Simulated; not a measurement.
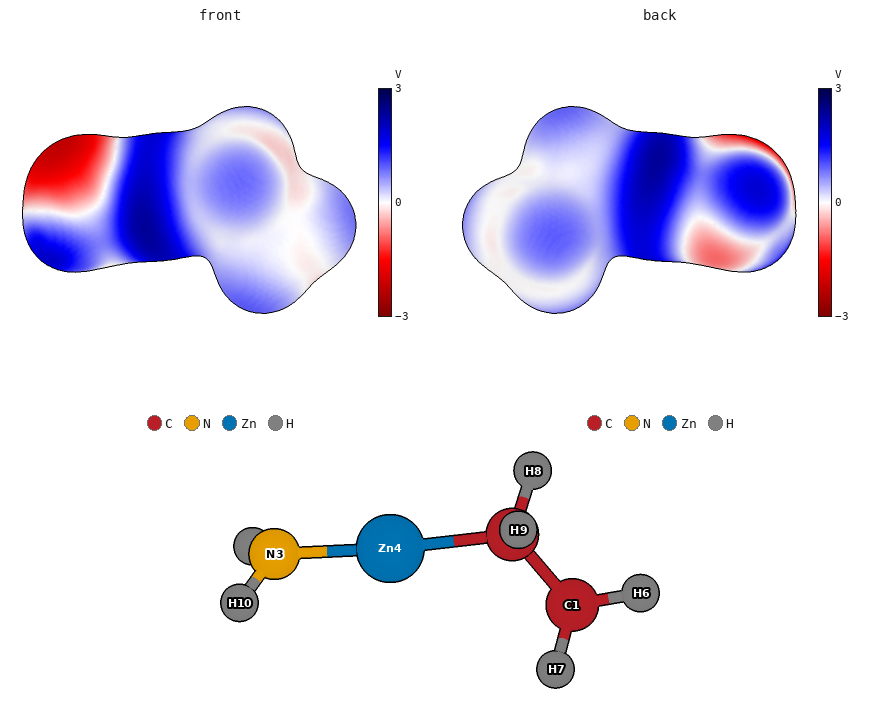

The picture shows: C2H7NZn. The electrostatic potential painted on the density surface at 0.004 e/bohr³, seen from the front and from behind; red is negative and blue positive. The bare structure is drawn below in the same view.

Geometry: PBE0-D4/def2-SVP.

The calculation used an electronic-structure code, isolated molecule in a Gaussian basis; Kohn-Sham density functional theory, functional PBE0.

```xyz
11

C    -1.1639    1.2866    0.5455
C    -0.3949    0.0475    0.9992
N     1.8165   -1.6741   -1.5160
Zn    0.7275   -0.7935   -0.3487
H    -1.8483    1.0679   -0.2903
H    -1.7801    1.7142    1.3559
H    -0.4919    2.0900    0.2019
H    -1.0967   -0.7187    1.3749
H     0.2484    0.2947    1.8629
H     2.6487   -1.2043   -1.8631
H     1.4001   -2.1676   -2.3014
```

Question: Which sites attract a positive test charge, and which a negative one?

Answer: A positive charge is drawn to the negative regions and a negative charge to the positive ones. The most negative region (about −2.1 V) lies over N3, the most positive (about +2.3 V) over Zn4. N3 is a likely acceptor of a hydrogen bond.

Question: What dipole moment does the calculation give?

Answer: Its dipole moment is 0.78 D.

Cost: the run behind this (11 atoms in its input) took 11 s of wall time on 2 threads of Arm Neoverse V1. Launch command: `dft run input.yaml --threads 2 --pin off --max-ram 5220MiB --events-out events.jsonl --progress --plain --runs-dir runs`. The host was shared, and the program was a development build.
